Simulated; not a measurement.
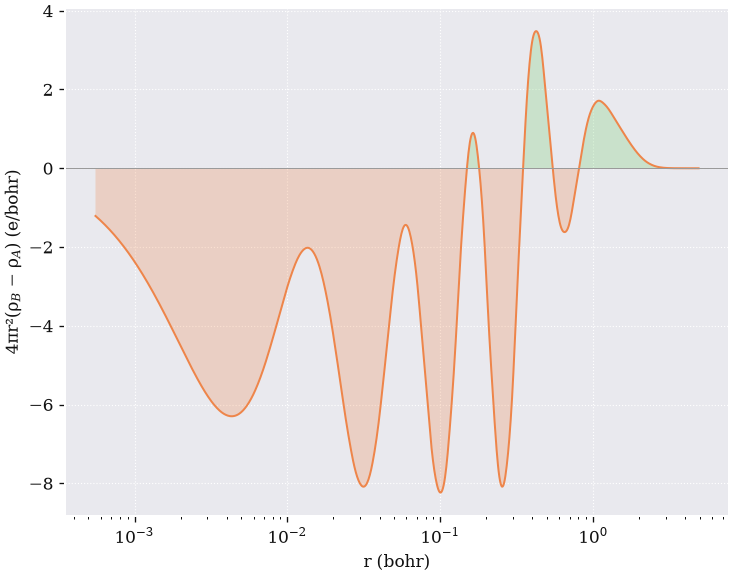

Two nuclei with the same 80 electrons, [Xe] 4f14 5d10 6s2, were computed: Th¹⁰⁺; U¹²⁺. The calculation used the in-house radial solver at this level: scalar-relativistic Kohn-Sham, LDA (Slater exchange, VWN5 correlation), spin-polarised, spherical densities, finite nucleus.

The plot shows the radial density of run B less that of run A; on the logarithmic r axis, areas aren't charges.

Question: Which run is A and which is B? Where does the charge move?

Answer: A is U¹²⁺; B is Th¹⁰⁺. B holds 1.8 electrons more than A where the difference is positive (most at r = 0.42 bohr) and 1.8 electrons fewer where it is negative (most at r = 0.10 bohr), with no net change. The larger nuclear charge draws every shell in.

Of two timed runs behind this, the shorter took 21 s of wall time and the longer 28 s, on one thread (processor not recorded).
